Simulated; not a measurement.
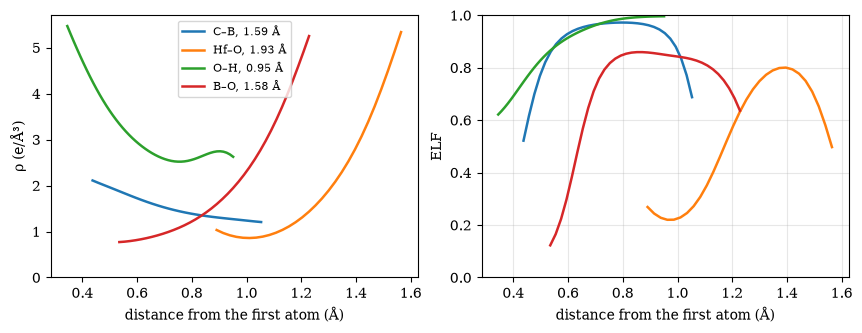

Figure 1: C3H13BHfO4. Electron density and ELF along straight lines between neighbouring atoms. The curves leave out the atomic cores.

A transition-state structure; geometry: PBE0-D4/def2-TZVP; core potentials replace the inner electrons of Hf.

The calculation used an electronic-structure code, RKS PBE0-D4/def2-TZVPP.

```xyz
22

B     0.0947   -0.9600   -0.4715
C     1.6783   -1.1120   -1.3157
C    -1.0770   -1.1518   -1.5279
C     0.1144   -1.8617    0.8382
H     1.1323    0.0161   -0.7024
O     0.2546    0.5708   -0.0949
Hf   -0.3861    2.0808    0.9900
O     0.9171    2.4454    2.3665
O    -0.5723    3.6224   -0.1551
O    -2.0746    1.5739    1.7635
H     1.4759   -2.1635   -1.5228
H     2.6065   -1.0822   -0.7373
H     1.8228   -0.6257   -2.2850
H    -0.9767   -0.5005   -2.4015
H    -2.0371   -0.9148   -1.0548
H    -1.1471   -2.1832   -1.8876
H    -0.7752   -1.6471    1.4421
H     0.9889   -1.6804    1.4713
H     0.0889   -2.9312    0.6071
H     1.2896    2.4356    3.2418
H    -0.4091    4.4907   -0.5061
H    -3.0090    1.5781    1.9421
```

### Compare the contacts.

C–B (1.59 Å): ρ at the midpoint is about 1.4 e/Å³; the ELF peaks at about 1 between the atoms, as expected for a shared electron pair.
Hf–O (1.93 Å): ρ at the midpoint is about 0.88 e/Å³; the ELF peaks at about 0.80 in the valence shell of O, 0.5 Å from its nucleus, and drops to about 0.20 between the two atoms.
O–H (0.95 Å): ρ is about 3.9 e/Å³ halfway; the ELF climbs to about 1 towards the hydrogen, as it does in any bond to H; a covalent bond by its length.
B–O (1.58 Å): ρ at the midpoint is about 1.2 e/Å³; the ELF peaks at about 0.85 between the atoms: a shared but strongly polarised pair.

Timing: the PBE0-D4/def2-TZVPP run behind this (22 atoms in its input) took 5.5 s of wall time on one NVIDIA H100 GPU, with 4 threads of AMD EPYC 7R13. Command: `dft run in.yaml --threads 4 --pin off --events-out ev --progress --plain --max-ram 66560MiB --backend cuda --devices 0, --max-vram 37GiB`. The host and GPU were shared, and the program was a development build.
